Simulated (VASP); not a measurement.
# GaS and InS side by side

GaS and InS in single layers of one structure, both calculated in VASP with the PBE functional and spin–orbit coupling. They differ in one element alone, Ga and In, which stand in one column of the periodic table. Each panel has its zero at its own valence-band top.

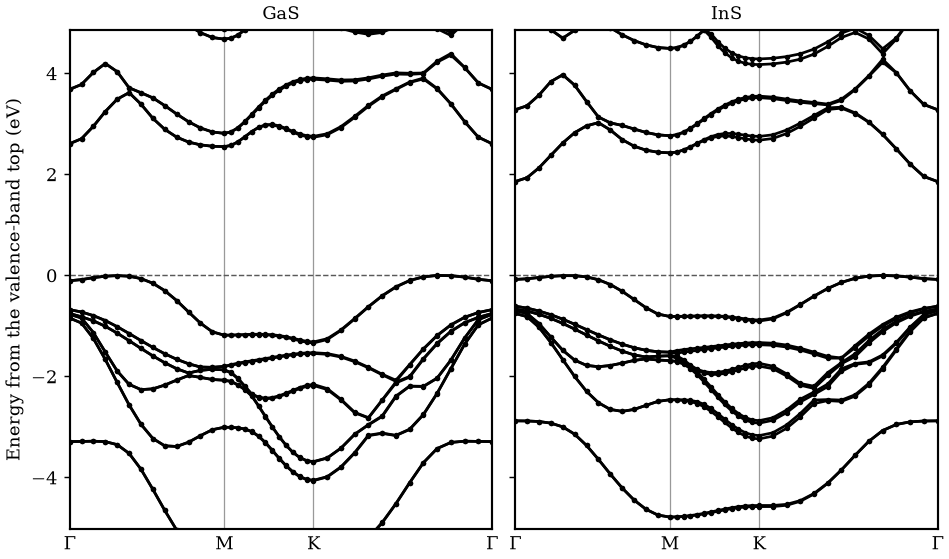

| compound | a (Å) | gap on the path (eV) | kind | valence top | conduction bottom |
| --- | --- | --- | --- | --- | --- |
| GaS | 3.60 | 2.55 | indirect | between Γ and K (about 31 % of the way from Γ) | M |
| InS | 3.89 | 1.86 | indirect | between Γ and K (about 31 % of the way from Γ) | Γ |

From GaS to InS the gap falls, from 2.55 to 1.86 eV. Both gaps are indirect on this path. Spin–orbit coupling is included.

Wall times of the underlying runs (VASP, SCF and bands, PBE+D3(BJ), spin-orbit, 4 atoms, cutoff 350 eV), on shared hosts:

| formula | k-mesh | hardware | wall time |
| --- | --- | --- | --- |
| GaS | 12×12×1 | 4 MPI ranks of AMD EPYC 7R43 (Zen 3) | 2.2 min |
| InS | 9×9×1 | 4 MPI ranks of Intel Xeon 6975P-C (Granite Rapids) | 1.7 min |
